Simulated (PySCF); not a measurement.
## Run report: C3H3N3 (charge +1), geometry relaxation

System: C3H3N3, charge +1, multiplicity 2.
Method: PBE0-D3(BJ)/ma-def2-SVP geometry optimisation, gas phase (PySCF 2.14.0).

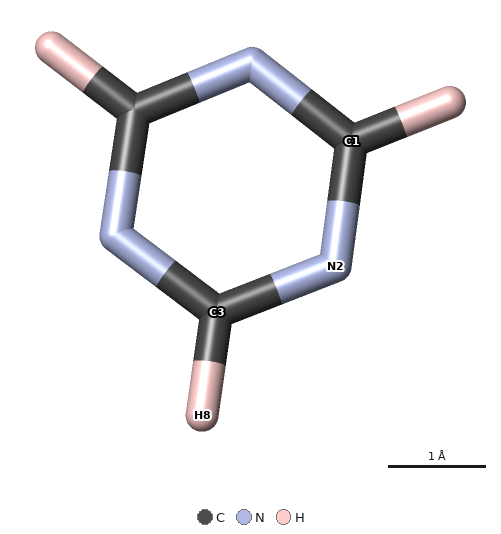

**Figure 1.** The structure as given in the input (stick view, seen at a tilt; atoms are numbered from 1 in the order of the input). Bond lengths as drawn: C–H 1.09 Å and C–N 1.31 Å.

The input
```
{"job": {"xc": "PBE0", "basis": "ma-def2-SVP", "d3": "d3bj", "grid": 1, "kind": "geom"}, "charge": 1, "multiplicity": 2}
C      1.193141    -0.546614     0.062319
N      0.129793    -1.308659    -0.066383
C     -1.058419    -0.746899    -0.091819
N     -1.192517     0.556850     0.009420
C     -0.116339     1.300813     0.137960
N      1.081059     0.759203     0.165965
H      2.180416    -1.003897     0.084142
H     -1.944316    -1.370048    -0.197786
H     -0.218506     2.380975     0.222165
```

The first line tells a small driver script what to run in PySCF; the rest is the geometry in Å.

Command:
```bash
OMP_NUM_THREADS=1 python <driver script> task.json out
```

What the program printed
```
step   0  E = -279.47847162  max force = 0.032013
step   1  E = -279.47814299  max force = 0.060507
step   2  E = -279.48547594  max force = 0.021408
step   3  E = -279.48618947  max force = 0.006495
step   4  E = -279.48629434  max force = 0.001333
step   5  E = -279.48631173  max force = 0.000487
step   6  E = -279.48631747  max force = 0.000890
step   7  E = -279.48632907  max force = 0.001041
step   8  E = -279.48635481  max force = 0.001716
step   9  E = -279.48640831  max force = 0.002309
step  10  E = -279.48651074  max force = 0.003283
step  11  E = -279.48667412  max force = 0.003872
step  12  E = -279.48686514  max force = 0.003921
step  13  E = -279.47213110  max force = 0.058253
step  14  E = -279.48515105  max force = 0.018215
step  15  E = -279.48700273  max force = 0.006094
step  16  E = -279.48711819  max force = 0.002293
step  17  E = -279.48714818  max force = 0.000928
step  18  E = -279.48715571  max force = 0.000685
step  19  E = -279.48715684  max force = 0.000196
optimisation converged
```

Trajectory as extended XYZ (Å, eV, eV/Å), 20 frames, from step=0 to step=19
```
9
Properties=species:S:1:pos:R:3:forces:R:3 step=0 energy=-7604.99658
C     1.1931   -0.5466    0.0623    1.6462  -0.8025   0.0396
N     0.1298   -1.3087   -0.0664   -0.1501   1.6155   0.1213
C    -1.0584   -0.7469   -0.0918   -1.4967  -1.0986  -0.1819
N    -1.1925    0.5568    0.0094   -0.7601   0.6696   0.0057
C    -0.1163    1.3008    0.1380    0.1191  -1.3204  -0.1015
N     1.0811    0.7592    0.1660    0.6500   0.7957   0.1046
H     2.1804   -1.0039    0.0841    0.3019  -0.1512   0.0055
H    -1.9443   -1.3700   -0.1978   -0.2639  -0.2053  -0.0334
H    -0.2185    2.3810    0.2222   -0.0462   0.4972   0.0401
9
Properties=species:S:1:pos:R:3:forces:R:3 step=1 energy=-7604.98763
C     1.2713   -0.5288    0.0695   -0.9866   0.8137   0.0129
N     0.1147   -1.1380   -0.0535    0.1518  -1.8561  -0.1542
C    -1.1379   -0.7450   -0.0969    0.8637   0.9808   0.1371
N    -1.2633    0.5875    0.0085    0.3898  -1.1546  -0.0732
C    -0.1068    1.2111    0.1331   -0.2764   3.1114   0.2476
N     1.1486    0.8042    0.1761   -0.2009  -1.2089  -0.1179
H     2.2296   -1.0467    0.0840    0.1935  -0.1831  -0.0033
H    -1.9834   -1.4228   -0.2060   -0.1619  -0.2167  -0.0286
H    -0.2123    2.3161    0.2199    0.0270  -0.2866  -0.0203
9
Properties=species:S:1:pos:R:3:forces:R:3 step=2 energy=-7605.18717
C     1.2394   -0.5478    0.0659    0.1711   1.1008   0.1097
N     0.1213   -1.2087   -0.0592    0.0560  -0.6758  -0.0614
C    -1.1025   -0.7576   -0.0959   -0.3681   1.0390   0.0672
N    -1.2336    0.5771    0.0095    0.1494  -0.5814  -0.0427
C    -0.1133    1.2781    0.1384    0.0086   0.0110   0.0029
N     1.1207    0.7882    0.1730   -0.0424  -0.5955  -0.0556
H     2.2114   -1.0488    0.0827    0.1075  -0.0294   0.0051
H    -1.9647   -1.4212   -0.2049   -0.1027  -0.0486  -0.0103
H    -0.2182    2.3783    0.2251    0.0207  -0.2201  -0.0148
9
Properties=species:S:1:pos:R:3:forces:R:3 step=3 energy=-7605.20659
C     1.2376   -0.5411    0.0666    0.2664   0.3323   0.0450
N     0.1226   -1.2221   -0.0617    0.0122  -0.1295  -0.0128
C    -1.1023   -0.7511   -0.0964   -0.3340   0.2697   0.0029
N    -1.2310    0.5726    0.0088    0.1553  -0.2330  -0.0110
C    -0.1125    1.2721    0.1385   -0.0065   0.0483   0.0046
N     1.1195    0.7836    0.1732   -0.0961  -0.2499  -0.0263
H     2.2176   -1.0338    0.0851   -0.0239  -0.0278  -0.0029
H    -1.9741   -1.4080   -0.2053    0.0291  -0.0205  -0.0015
H    -0.2170    2.3655    0.2257   -0.0025   0.0102   0.0022
9
Properties=species:S:1:pos:R:3:forces:R:3 step=4 energy=-7605.20944
C     1.2424   -0.5377    0.0673   -0.0518   0.0209  -0.0013
N     0.1226   -1.2214   -0.0630    0.0052  -0.0653  -0.0054
C    -1.1079   -0.7498   -0.0978    0.0271   0.0202   0.0018
N    -1.2263    0.5686    0.0084   -0.0467   0.0310   0.0001
C    -0.1123    1.2733    0.1395   -0.0016  -0.0613  -0.0049
N     1.1167    0.7800    0.1741    0.0685   0.0563   0.0105
H     2.2215   -1.0329    0.0861   -0.0326  -0.0167  -0.0035
H    -1.9787   -1.4083   -0.2077    0.0361  -0.0075  -0.0002
H    -0.2176    2.3657    0.2276   -0.0041   0.0224   0.0029
9
Properties=species:S:1:pos:R:3:forces:R:3 step=5 energy=-7605.20992
C     1.2406   -0.5362    0.0676   -0.0112  -0.0085  -0.0013
N     0.1227   -1.2224   -0.0636   -0.0016   0.0089   0.0002
C    -1.1069   -0.7492   -0.0986   -0.0175  -0.0211  -0.0040
N    -1.2267    0.5692    0.0083    0.0250   0.0007   0.0016
C    -0.1119    1.2730    0.1402   -0.0122   0.0080   0.0007
N     1.1184    0.7820    0.1752    0.0175   0.0212   0.0039
H     2.2173   -1.0348    0.0859    0.0011  -0.0073  -0.0004
H    -1.9750   -1.4100   -0.2092    0.0014  -0.0029  -0.0020
H    -0.2180    2.3660    0.2287   -0.0026   0.0010   0.0013
9
Properties=species:S:1:pos:R:3:forces:R:3 step=6 energy=-7605.21007
C     1.2397   -0.5350    0.0679   -0.0220   0.0020  -0.0013
N     0.1225   -1.2221   -0.0643   -0.0030   0.0097  -0.0001
C    -1.1074   -0.7502   -0.0998   -0.0254  -0.0175  -0.0039
N    -1.2251    0.5685    0.0082    0.0458  -0.0180   0.0011
C    -0.1110    1.2733    0.1411   -0.0197   0.0111   0.0005
N     1.1200    0.7837    0.1766    0.0257   0.0136   0.0038
H     2.2155   -1.0354    0.0861    0.0059  -0.0018   0.0006
H    -1.9749   -1.4115   -0.2113   -0.0036   0.0044  -0.0016
H    -0.2187    2.3662    0.2303   -0.0035  -0.0035   0.0009
9
Properties=species:S:1:pos:R:3:forces:R:3 step=7 energy=-7605.21039
C     1.2387   -0.5337    0.0681   -0.0456   0.0164  -0.0012
N     0.1223   -1.2219   -0.0650   -0.0027  -0.0093  -0.0018
C    -1.1083   -0.7520   -0.1009   -0.0266  -0.0104  -0.0035
N    -1.2224    0.5669    0.0081    0.0508  -0.0211   0.0012
C    -0.1097    1.2737    0.1419   -0.0271  -0.0039  -0.0013
N     1.1217    0.7851    0.1777    0.0535   0.0285   0.0068
H     2.2145   -1.0347    0.0864    0.0019  -0.0042   0.0000
H    -1.9768   -1.4120   -0.2131    0.0012   0.0059  -0.0011
H    -0.2195    2.3663    0.2315   -0.0054  -0.0018   0.0009
9
Properties=species:S:1:pos:R:3:forces:R:3 step=8 energy=-7605.21109
C     1.2367   -0.5317    0.0683   -0.0524   0.0181  -0.0017
N     0.1218   -1.2224   -0.0657   -0.0039  -0.0059  -0.0015
C    -1.1092   -0.7542   -0.1020   -0.0520  -0.0221  -0.0061
N    -1.2189    0.5650    0.0079    0.0882  -0.0356   0.0022
C    -0.1077    1.2737    0.1427   -0.0425   0.0130  -0.0009
N     1.1247    0.7876    0.1790    0.0657   0.0337   0.0081
H     2.2120   -1.0337    0.0866    0.0039  -0.0076  -0.0001
H    -1.9785   -1.4127   -0.2149    0.0010   0.0074  -0.0009
H    -0.2204    2.3660    0.2327   -0.0081  -0.0009   0.0008
9
Properties=species:S:1:pos:R:3:forces:R:3 step=9 energy=-7605.21254
C     1.2340   -0.5290    0.0686   -0.0836   0.0378  -0.0018
N     0.1211   -1.2230   -0.0664   -0.0040  -0.0236  -0.0031
C    -1.1108   -0.7576   -0.1033   -0.0649  -0.0150  -0.0063
N    -1.2132    0.5619    0.0078    0.1188  -0.0533   0.0026
C    -0.1048    1.2747    0.1436   -0.0605   0.0122  -0.0021
N     1.1287    0.7908    0.1804    0.0988   0.0458   0.0113
H     2.2086   -1.0328    0.0868    0.0049  -0.0105  -0.0003
H    -1.9814   -1.4140   -0.2168    0.0017   0.0106  -0.0006
H    -0.2217    2.3665    0.2339   -0.0111  -0.0039   0.0003
9
Properties=species:S:1:pos:R:3:forces:R:3 step=10 energy=-7605.21533
C     1.2297   -0.5251    0.0689   -0.1040   0.0482  -0.0023
N     0.1202   -1.2245   -0.0672   -0.0017  -0.0407  -0.0044
C    -1.1126   -0.7622   -0.1046   -0.0873  -0.0103  -0.0073
N    -1.2053    0.5578    0.0077    0.1688  -0.0799   0.0034
C    -0.1007    1.2758    0.1446   -0.0885   0.0425  -0.0013
N     1.1343    0.7954    0.1821    0.1188   0.0461   0.0127
H     2.2035   -1.0312    0.0869    0.0074  -0.0148  -0.0005
H    -1.9852   -1.4154   -0.2187    0.0015   0.0132  -0.0003
H    -0.2235    2.3669    0.2350   -0.0151  -0.0045  -0.0001
9
Properties=species:S:1:pos:R:3:forces:R:3 step=11 energy=-7605.21978
C     1.2241   -0.5208    0.0691   -0.1204   0.0712  -0.0012
N     0.1191   -1.2275   -0.0681    0.0061  -0.0734  -0.0068
C    -1.1144   -0.7681   -0.1061   -0.1003   0.0243  -0.0050
N    -1.1944    0.5523    0.0077    0.1991  -0.1053   0.0031
C    -0.0956    1.2786    0.1458   -0.1136   0.0548  -0.0019
N     1.1408    0.8006    0.1838    0.1358   0.0391   0.0132
H     2.1969   -1.0295    0.0870    0.0100  -0.0170  -0.0005
H    -1.9900   -1.4168   -0.2206    0.0008   0.0153  -0.0001
H    -0.2260    2.3687    0.2361   -0.0175  -0.0090  -0.0008
9
Properties=species:S:1:pos:R:3:forces:R:3 step=12 energy=-7605.22498
C     1.2173   -0.5162    0.0693   -0.0987   0.0713   0.0002
N     0.1180   -1.2321   -0.0691    0.0209  -0.1023  -0.0084
C    -1.1158   -0.7742   -0.1076   -0.0991   0.0711  -0.0007
N    -1.1818    0.5461    0.0077    0.2016  -0.1181   0.0022
C    -0.0902    1.2820    0.1470   -0.1319   0.0812  -0.0008
N     1.1476    0.8059    0.1855    0.1130   0.0110   0.0091
H     2.1894   -1.0275    0.0871    0.0114  -0.0168  -0.0003
H    -1.9951   -1.4174   -0.2225   -0.0002   0.0134  -0.0002
H    -0.2290    2.3709    0.2371   -0.0170  -0.0107  -0.0010
9
Properties=species:S:1:pos:R:3:forces:R:3 step=13 energy=-7604.82404
C     1.1252   -0.4686    0.0709    2.9955  -1.4077   0.0755
N     0.1122   -1.3051   -0.0825    0.1923  -0.1653   0.0017
C    -1.1176   -0.8381   -0.1245    0.7957   1.4271   0.1911
N    -1.0080    0.4647    0.0085   -2.4014   1.1358  -0.0521
C    -0.0326    1.3329    0.1629   -0.0829  -0.4928  -0.0571
N     1.2163    0.8537    0.2054   -1.4773  -0.5809  -0.1613
H     2.0925   -1.0044    0.0885   -0.0386   0.1554   0.0112
H    -2.0481   -1.3968   -0.2438   -0.0687  -0.1198  -0.0179
H    -0.2794    2.3992    0.2494    0.0852   0.0481   0.0089
9
Properties=species:S:1:pos:R:3:forces:R:3 step=14 energy=-7605.17833
C     1.1722   -0.4928    0.0699    0.9366  -0.3822   0.0274
N     0.1144   -1.2707   -0.0755    0.1630  -0.2062  -0.0063
C    -1.1176   -0.8087   -0.1152    0.3239   0.7147   0.0873
N    -1.0958    0.5055    0.0083   -0.7266   0.2826  -0.0205
C    -0.0608    1.3100    0.1544   -0.0831  -0.0573  -0.0116
N     1.1827    0.8321    0.1946   -0.6049  -0.3569  -0.0749
H     2.1423   -1.0160    0.0874   -0.0117   0.0527   0.0042
H    -2.0231   -1.4107   -0.2317   -0.0285  -0.0467  -0.0076
H    -0.2537    2.3890    0.2424    0.0313  -0.0008   0.0020
9
Properties=species:S:1:pos:R:3:forces:R:3 step=15 energy=-7605.22872
C     1.1951   -0.5047    0.0695    0.2124  -0.0354   0.0107
N     0.1160   -1.2520   -0.0720    0.1048  -0.1724  -0.0082
C    -1.1168   -0.7919   -0.1109    0.0406   0.3133   0.0308
N    -1.1391    0.5257    0.0081   -0.1080   0.0013  -0.0069
C    -0.0757    1.2967    0.1504   -0.0808   0.0578   0.0002
N     1.1653    0.8196    0.1896   -0.1623  -0.1530  -0.0249
H     2.1665   -1.0217    0.0871    0.0009   0.0105   0.0014
H    -2.0094   -1.4149   -0.2262   -0.0113  -0.0117  -0.0031
H    -0.2415    2.3809    0.2392    0.0037  -0.0105   0.0000
9
Properties=species:S:1:pos:R:3:forces:R:3 step=16 energy=-7605.23186
C     1.2052   -0.5130    0.0693   -0.0428   0.0941   0.0060
N     0.1181   -1.2484   -0.0714    0.0465  -0.0554  -0.0022
C    -1.1137   -0.7820   -0.1096   -0.1179   0.0516  -0.0036
N    -1.1573    0.5354    0.0079    0.0651  -0.0604  -0.0015
C    -0.0841    1.2929    0.1494    0.0078  -0.0205  -0.0010
N     1.1545    0.8108    0.1879    0.0274  -0.0063   0.0018
H     2.1781   -1.0257    0.0874    0.0040   0.0050   0.0011
H    -2.0020   -1.4115   -0.2252    0.0011  -0.0044  -0.0016
H    -0.2383    2.3790    0.2391    0.0089  -0.0037   0.0010
9
Properties=species:S:1:pos:R:3:forces:R:3 step=17 energy=-7605.23268
C     1.2021   -0.5113    0.0695   -0.0055   0.0188   0.0016
N     0.1176   -1.2517   -0.0721    0.0299  -0.0327  -0.0013
C    -1.1148   -0.7836   -0.1105   -0.0448   0.0477   0.0009
N    -1.1518    0.5329    0.0077    0.0197  -0.0378  -0.0024
C    -0.0818    1.2939    0.1500    0.0043   0.0195   0.0024
N     1.1568    0.8120    0.1888   -0.0114  -0.0091  -0.0011
H     2.1753   -1.0235    0.0878    0.0007  -0.0015   0.0003
H    -2.0051   -1.4105   -0.2266    0.0039  -0.0052  -0.0013
H    -0.2379    2.3794    0.2399    0.0032   0.0004   0.0009
9
Properties=species:S:1:pos:R:3:forces:R:3 step=18 energy=-7605.23288
C     1.1997   -0.5113    0.0697    0.0043   0.0003   0.0005
N     0.1173   -1.2549   -0.0728    0.0168  -0.0160  -0.0006
C    -1.1150   -0.7840   -0.1115   -0.0094   0.0352   0.0021
N    -1.1478    0.5316    0.0076   -0.0135  -0.0128  -0.0022
C    -0.0805    1.2960    0.1509    0.0126  -0.0023   0.0009
N     1.1572    0.8118    0.1897   -0.0125  -0.0011  -0.0004
H     2.1732   -1.0236    0.0883    0.0000   0.0011   0.0005
H    -2.0062   -1.4093   -0.2283    0.0006  -0.0025  -0.0012
H    -0.2374    2.3813    0.2411    0.0011  -0.0019   0.0005
9
Properties=species:S:1:pos:R:3:forces:R:3 step=19 energy=-7605.23291
C     1.1996   -0.5118    0.0699    0.0008  -0.0101  -0.0006
N     0.1171   -1.2552   -0.0732    0.0081   0.0010   0.0003
C    -1.1153   -0.7831   -0.1120   -0.0063   0.0085  -0.0001
N    -1.1481    0.5321    0.0074   -0.0024  -0.0078  -0.0011
C    -0.0803    1.2958    0.1512    0.0074   0.0067   0.0015
N     1.1571    0.8112    0.1903   -0.0078   0.0025   0.0001
H     2.1731   -1.0240    0.0887   -0.0001  -0.0005   0.0003
H    -2.0064   -1.4085   -0.2293    0.0008  -0.0007  -0.0010
H    -0.2364    2.3811    0.2418   -0.0005   0.0006   0.0006
```

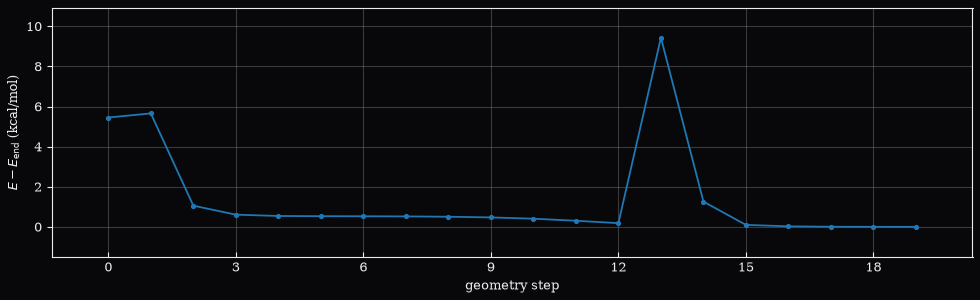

**Figure 2.** Progress of the relaxation, step by step (steps are counted from 0).

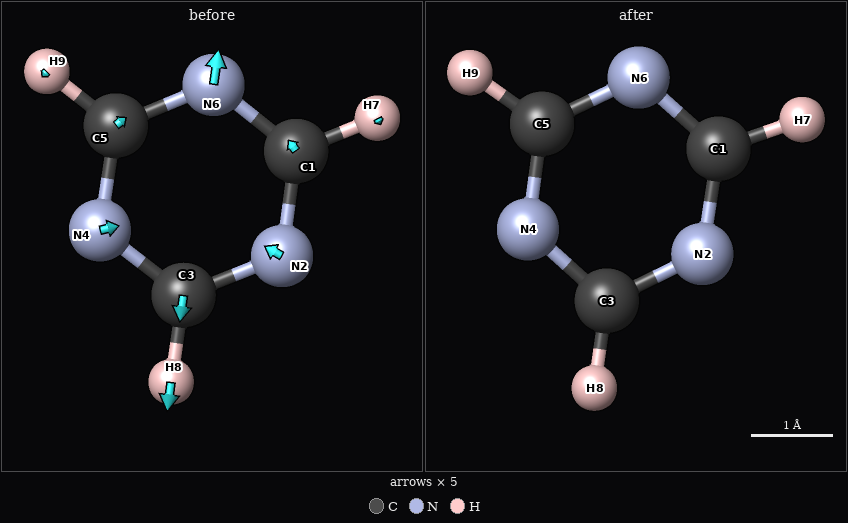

**Figure 3.** Before (left) and after (right) the relaxation, at one scale (ball-and-stick view, seen at a tilt). The teal arrows give the displacements, magnified 5 times. After 19 geometry steps the energy has fallen by 5.45 kcal/mol. The largest force component goes from 1.6 to 0.01 eV/Å. The largest move after the best rigid fit is that of N6, 0.093 Å. Largest moves by element: N 0.093 Å, H 0.077 Å, C 0.071 Å. Among the contacts that change: C1–N6 1.315 → 1.329 Å, C1–H7 1.088 → 1.100 Å, C3–H8 1.088 → 1.095 Å, C1–N2 1.315 → 1.321 Å. Among the angles that change: N2–C3–N4 121.0° → 112.1°, C1–N6–C5 119.0° → 112.9°, C1–N2–C3 119.0° → 124.5°. (Atoms are counted from 1 in the order of the input.)

Key numbers

```tsv
quantity	value
outcome	converged
total energy	−279.487157 hartree
⟨S²⟩	0.760
point group	C2v
hardware	1 CPU thread, shared host
wall time	4.3 min
peak memory	0.54 GiB
```

Hardware: one thread of Arm Neoverse N1. The machine was shared with other jobs.
